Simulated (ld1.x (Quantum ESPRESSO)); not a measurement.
**Ytterbium: generating and testing an ultrasoft potential**

Do these settings give a usable potential? It is generated, then checked for transferability, scattering, ghosts and hardness.

Program: ld1.x (Quantum ESPRESSO) 7.5. Reference atom: PBE, scalar-relativistic, spherical and spin-unpolarised. All values are calculated.

### Step 1. The design

Typed settings, in words:

```
element                 : ytterbium (Yb, Z = 70)
type                    : ultrasoft
frozen core             : [Kr] 4d10
valence charge          : 24
reference configuration : 4f14 5s2 5p6 5d0 6s2 6p0
partial waves           : 5s (bound): rcut 1.55, rcutus 2.00 bohr; 6s (bound): rcut 1.55, rcutus 2.00 bohr; 5p (bound): rcut 2.65, rcutus 2.85 bohr; 6p (bound, empty): rcut 2.65, rcutus 2.85 bohr; 5d (bound, empty): rcut 2.95, rcutus 3.60 bohr; 5d channel at 0.3 Ry: rcut 2.95, rcutus 3.60 bohr; 4f (bound): rcut 0.90, rcutus 1.25 bohr; 4f channel at 1.15 Ry: rcut 0.90, rcutus 1.25 bohr
local potential         : all-electron potential smoothed inside 1.70 bohr (lloc = -1)
core correction         : a·sin(br)/r model core inside 0.85 bohr
augmentation charge     : PSQ, radius 0.90 bohr
```

### Step 2. Generating the potential

File Yb.in:

```
 &input
   title='Yb', zed=70., rel=1, dft='PBE', iswitch=3,
   config='[Xe] 4f14 5d0 6s2 6p0',
   nld=4, rlderiv=3.90, eminld=-6.0, emaxld=5.0, deld=0.02
 /
 &inputp
   pseudotype=3, tm=.true., lloc=-1, rcloc=1.70,
   nlcc=.true., rcore=0.85,
   which_augfun='PSQ', rmatch_augfun=0.90,
   file_pseudopw='Yb.UPF', file_wfcaegen='ae.wfc', file_wfcncgen='nc.wfc', file_beta='beta', file_chi='chi', file_wfcusgen='us.wfc'
 /
8
5S  1  0   2.00   0.00  1.55  2.00  0.0
6S  2  0   2.00   0.00  1.55  2.00  0.0
5P  2  1   6.00   0.00  2.65  2.85  0.0
6P  3  1   0.00   0.00  2.65  2.85  0.0
5D  3  2   0.00   0.00  2.95  3.60  0.0
5D  3  2   0.00   0.30  2.95  3.60  0.0
4F  4  3  14.00   0.00  0.90  1.25  0.0
4F  4  3   0.00   1.15  0.90  1.25  0.0
 &test
   configts(1)='4f14 5s2 5p6 5d0 6s2 6p0'
 /
```

Command:

```sh
ld1.x < Yb.in > Yb.out
```

What the program wrote to Yb.out (without the banner and most projector matrices):

```text
     Program LD1 v.7.5
     --------------------------- All-electron run ----------------------------

     Yb
     scalar relativistic calculation

     atomic number is 70.00
     dft =PBE   lsd =0 sic =0 latt =0  beta=0.20 tr2=1.0E-14
     Exchange-correlation= PBE
                           (   1   4   3   4   0   0   0)
     mesh =1269 r(mesh) =  99.63413 a.u. xmin = -7.00 dx = 0.01250
     1 Ry =  13.60569312 eV, c = 137.03599908

     n l     nl                  e(Ry)          e(Ha)          e(eV)
     1 0     1S 1( 2.00)     -4501.4844     -2250.7422    -61245.8154
     2 0     2S 1( 2.00)      -762.6556      -381.3278    -10376.4579
     2 1     2P 1( 6.00)      -672.0889      -336.0445     -9144.2359
     3 0     3S 1( 2.00)      -171.9014       -85.9507     -2338.8370
     3 1     3P 1( 6.00)      -144.6057       -72.3028     -1967.4603
     4 0     4S 1( 2.00)       -33.8182       -16.9091      -460.1197
     4 1     4P 1( 6.00)       -24.8609       -12.4305      -338.2503
     3 2     3D 1(10.00)      -111.3992       -55.6996     -1515.6638
     5 0     5S 1( 2.00)        -4.0368        -2.0184       -54.9231
     5 1     5P 1( 6.00)        -2.0154        -1.0077       -27.4211
     4 2     4D 1(10.00)       -13.0777        -6.5388      -177.9311
     4 3     4F 1(14.00)        -0.2214        -0.1107        -3.0118
     5 2     5D 1( 0.00)        -0.0489        -0.0245        -0.6658
     6 0     6S 1( 2.00)        -0.2880        -0.1440        -3.9184
     6 1     6P 1( 0.00)        -0.0813        -0.0406        -1.1057

     final scf error:  2.3E-15 reached in  38 iterations

     Etot =  -28119.618122 Ry,  -14059.809061 Ha, -382586.894903 eV

     Ekin =   30648.268580 Ry,   15324.134290 Ha,  416990.937056 eV
     Encl =  -69224.606105 Ry,  -34612.303052 Ha, -941848.747218 eV
     Eh   =   11042.278697 Ry,    5521.139348 Ha,  150237.855324 eV
     Exc  =    -585.559294 Ry,    -292.779647 Ha,   -7966.940066 eV

     normalization and overlap integrals

     s(1S/1S) =  1.000000  <r> =   0.0197  <r2> =    0.0005  r(max) =   0.0123
     s(2S/2S) =  1.000000  <r> =   0.0833  <r2> =    0.0082  r(max) =   0.0708
     s(2P/2P) =  1.000000  <r> =   0.0741  <r2> =    0.0067  r(max) =   0.0572
     s(3S/3S) =  1.000000  <r> =   0.2167  <r2> =    0.0537  r(max) =   0.1997
     s(3P/3P) =  1.000000  <r> =   0.2162  <r2> =    0.0542  r(max) =   0.1972
     s(4S/4S) =  1.000000  <r> =   0.4879  <r2> =    0.2688  r(max) =   0.4557
     s(4P/4P) =  1.000000  <r> =   0.5182  <r2> =    0.3057  r(max) =   0.4790
     s(3D/3D) =  1.000000  <r> =   0.1961  <r2> =    0.0451  r(max) =   0.1595
     s(5S/5S) =  1.000000  <r> =   1.2082  <r2> =    1.6466  r(max) =   1.0661
     s(5P/5P) =  1.000000  <r> =   1.4508  <r2> =    2.4071  r(max) =   1.2386
     s(4D/4D) =  1.000000  <r> =   0.5600  <r2> =    0.3644  r(max) =   0.4912
     s(4F/4F) =  1.000001  <r> =   0.7913  <r2> =    0.8865  r(max) =   0.4851
     s(5D/5D) =  1.000000  <r> =   3.9147  <r2> =   20.6167  r(max) =   2.1202
     s(6S/6S) =  1.000000  <r> =   3.9257  <r2> =   17.6385  r(max) =   3.2838
     s(6P/6P) =  1.000000  <r> =   5.8547  <r2> =   39.8916  r(max) =   4.6600

     ------------------------ End of All-electron run ------------------------

     --------------------- Generating US pseudopotential ---------------------

      Generating local potential from pseudized AE potential:
      Matching radius rcloc =   1.7000

      Local pseudo, rcloc= 1.693 Estimated cut-off energy=     8.75 Ry

      Computing core charge for nlcc:

       r > 0.85 : true rho core
       r < 0.85 : rho core = a sin(br)/r    a=  24.80  b=   3.20

      Integrated core pseudo-charge :   8.29
      Wfc-us  5S rcutus= 2.017  Estimated cut-off energy=    13.63 Ry
      Wfc-us  6S rcutus= 2.017  Estimated cut-off energy=    27.58 Ry
      Wfc-us  5P rcutus= 2.862  Estimated cut-off energy=    10.74 Ry
      Wfc-us  6P rcutus= 2.862  Estimated cut-off energy=    20.19 Ry
      Wfc-us  5D rcutus= 3.584  Estimated cut-off energy=     8.80 Ry
      Wfc-us  5D rcutus= 3.584  Estimated cut-off energy=    12.18 Ry
      Wfc-us  4F rcutus= 1.254  Estimated cut-off energy=   101.08 Ry
      Wfc-us  4F rcutus= 1.254  Estimated cut-off energy=   147.67 Ry

     Q pseudized with Bessel functions
     Expected ecutrho=     708.6041 due to l1=  3   l2=  3

     ------------------- End of pseudopotential generation -------------------

     [... the all-electron block is printed once more ...]


     Computing logarithmic derivative in   3.88753
     Computing logarithmic derivative in   3.88753
     Computing the partial wave expansion
     R is outside the sphere for l=    0 j= 0.00
     R is outside the sphere for l=    0 j= 0.00
     R is outside the sphere for l=    1 j= 0.00
     R is outside the sphere for l=    1 j= 0.00
     R is outside the sphere for l=    2 j= 0.00
     R is outside the sphere for l=    2 j= 0.00
     R is outside the sphere for l=    3 j= 0.00
     R is outside the sphere for l=    3 j= 0.00

     ---------------------- Testing the pseudopotential ----------------------

     Yb
     scalar relativistic calculation

     atomic number is 70.00   valence charge is 24.00
     dft =PBE   lsd =0 sic =0 latt =0  beta=0.20 tr2=1.0E-14
     mesh =1269 r(mesh) =  99.63413 xmin = -7.00 dx = 0.01250

     n l     nl             e AE (Ry)        e PS (Ry)    De AE-PS (Ry)
     4 3     4F   1(14.00)       -0.22136       -0.22131       -0.00005
     1 0     5S   1( 2.00)       -4.03678       -4.03673       -0.00005
     2 1     5P   1( 6.00)       -2.01541       -2.01537       -0.00004
     3 2     5D   1( 0.00)       -0.04894       -0.04893       -0.00001
     2 0     6S   1( 2.00)       -0.28800       -0.28799       -0.00001
     3 1     6P   1( 0.00)       -0.08127       -0.08127       -0.00000

     eps = 3.6E-16  iter =  9

     Etot =  -28119.618122 Ry,  -14059.809061 Ha, -382586.894903 eV
     Etotps =  -529.159716 Ry,    -264.579858 Ha,   -7199.584713 eV

     Ekin =     103.874477 Ry,      51.937239 Ha,    1413.284264 eV
     Encl =   -1144.619957 Ry,    -572.309979 Ha,  -15573.347878 eV
     Ehrt =     496.925064 Ry,     248.462532 Ha,    6761.009924 eV
     Ecxc =     -76.092465 Ry,     -38.046232 Ha,   -1035.290726 eV
     (Ecc =     -18.393432 Ry,      -9.196716 Ha,    -250.255392 eV)
     Epseu=      90.753164 Ry,      45.376582 Ha,    1234.759703 eV

     ---------------------- End of pseudopotential test ----------------------
```

Run time: 3.5 s. Hardware: 1 thread of Neoverse-V2, shared host. This counts the later configuration tests of the new file too.

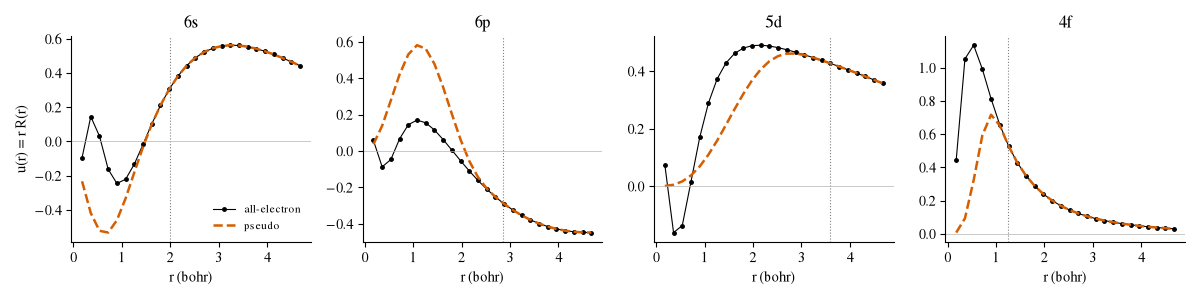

Bound waves of the atom and their pseudo partners (6s, 6p, 5d, 4f), with the matching radii dotted. The curves join 26 sampled radii, too few to resolve the innermost nodes.

(Continued in part 2 of 2.)
